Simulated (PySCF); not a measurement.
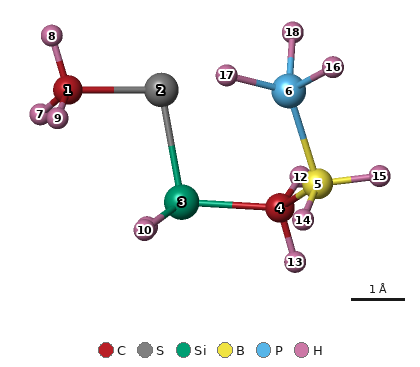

Fig. 1: The structure as given in the input (ball-and-stick view, seen at a tilt; atoms are numbered from 1 in the order of the input).

Excited-state calculation of C$_{2}$H$_{12}$BPSSi

System: C$_{2}$H$_{12}$BPSSi.
Method: TDDFT PBE0/def2-SVPD, vertical, gas phase, core orbitals frozen in the response (PySCF 2.14.0).

The geometry comes from this level: GFN2-xTB.

**The input**
```
{"job": {"kind": "uv", "xc": "PBE0", "basis": "def2-SVPD", "nstates": 6, "ntriplets": 2}, "charge": 0, "multiplicity": 1}
C      2.891453     0.856462    -0.533832
S      1.367920     0.600282     0.424970
Si     0.734478    -1.328988    -0.358325
C     -1.029973    -1.499500     0.261771
B     -2.133514    -0.473888    -0.386804
P     -1.591335     1.387321    -0.262909
H      3.609322     0.084922    -0.274448
H      3.279659     1.832328    -0.263190
H      2.669412     0.823525    -1.596109
H      0.897752    -1.212816    -1.811453
H      1.717645    -2.286173     0.155002
H     -1.014329    -1.384052     1.349153
H     -1.362234    -2.522000     0.077774
H     -2.306880    -0.622988    -1.560483
H     -3.163619    -0.460931     0.223142
H     -2.668799     2.213806    -0.547511
H     -0.685513     2.011517    -1.095752
H     -1.220205     1.987489     0.922587
```

The first line tells a small driver script what to run in PySCF; the rest is the geometry in Å.

Launched with:
```bash
OMP_NUM_THREADS=1 python <driver script> task.json out
```

**The program's output**
```
coarse grid: 15576 points
cycle   1  E = -1136.2189050145  dE =  2.523e-01  |g| = 4.623e-01  |ddm| = 5.196e+00
cycle   2  E = -1136.1831840874  dE =  3.572e-02  |g| = 5.726e-01  |ddm| = 1.679e+00
cycle   3  E = -1136.2879711023  dE = -1.048e-01  |g| = 5.460e-02  |ddm| = 8.659e-01
cycle   4  E = -1136.2886375849  dE = -6.665e-04  |g| = 2.793e-02  |ddm| = 1.268e-01
cycle   5  E = -1136.2888556855  dE = -2.181e-04  |g| = 5.415e-03  |ddm| = 5.442e-02
cycle   6  E = -1136.2888640593  dE = -8.374e-06  |g| = 1.828e-03  |ddm| = 1.265e-02
final grid: 133688 points
cycle   7  E = -1136.4130763001  dE = -2.826e-05  |g| = 9.571e-03  |ddm| = 1.091e-01
cycle   8  E = -1136.4130600096  dE =  1.629e-05  |g| = 1.218e-02  |ddm| = 2.927e-02
cycle   9  E = -1136.4131011622  dE = -4.115e-05  |g| = 5.122e-04  |ddm| = 1.694e-02
cycle  10  E = -1136.4131012474  dE = -8.526e-08  |g| = 1.103e-04  |ddm| = 1.551e-03
cycle  11  E = -1136.4131012506  dE = -3.143e-09  |g| = 5.775e-05  |ddm| = 3.358e-04
cycle  12  E = -1136.4131012516  dE = -9.927e-10  |g| = 1.484e-05  |ddm| = 1.091e-04
```

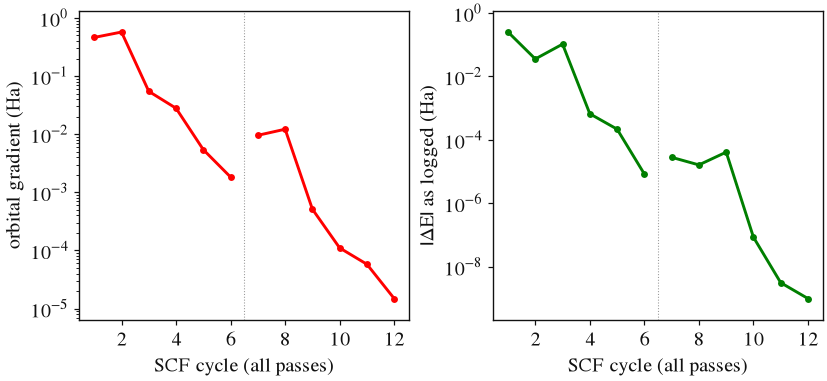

Fig. 2: Convergence of the self-consistent field: orbital gradient and size of the energy change against the SCF cycle. The dotted line marks the change from a coarse to the final integration grid. The first 6 cycles use a coarse grid, the final grid takes over at cycle 7, and the field converges after 12 cycles in all.

```
converged SCF energy = -1136.4131012516

Static polarisability (au): isotropic 115.806, principal 93.866 119.540 134.011

Singlet excitations
state   eV       nm        f      main configurations
  1   5.2140    237.8   0.00436   H->L 0.96
  2   5.9916    206.9   0.03641   H->L+1 0.67, H->L+2 0.23
  3   6.1253    202.4   0.00490   H->L+2 0.69, H->L+1 0.25
  4   6.2935    197.0   0.00847   H->L+3 0.91
  5   6.5747    188.6   0.00509   H-1->L 0.93
  6   6.7485    183.7   0.00767   H->L+4 0.59, H->L+5 0.09, H->L+7 0.09

Triplet excitations (Tamm-Dancoff, eV): 4.8990 5.6672
```

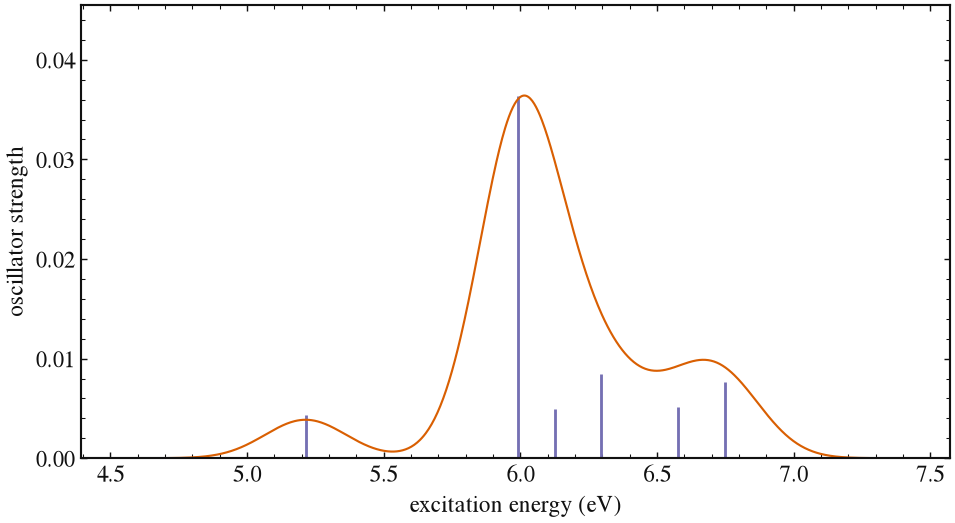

Fig. 3: Computed excitations as sticks (degenerate states added up, dark ones marked on the axis), with a Gaussian envelope of 0.35 eV full width at half maximum, scaled to the tallest. Of the 6 states the lowest lies at 5.21 eV (f = 0.004); the strongest line is at 5.99 eV, or 207 nm (f = 0.036).

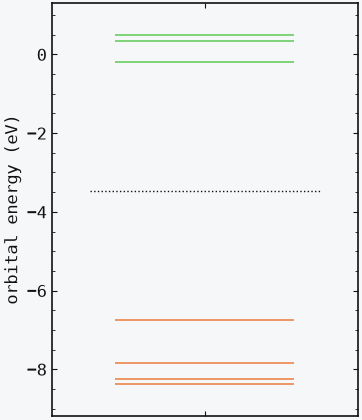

Fig. 4: Orbital energies near the frontier; the dotted line parts filled from empty levels, and levels within 0.02 eV of each other stand side by side. Highest filled −6.76 eV, lowest empty −0.20 eV, 6.56 eV apart.

**Summary**

```tsv
quantity	value
outcome	converged
total energy	−1136.413101 hartree
HOMO	−6.76 eV
LUMO	−0.20 eV
dipole moment	2.81 D
mean polarisability	115.81 a.u.
lowest singlet excitation	5.21 eV
hardware	1 CPU thread, shared host
wall time	34 s
peak memory	0.92 GiB
```

Hardware: one thread of Arm Neoverse V2. The machine was shared with other jobs.
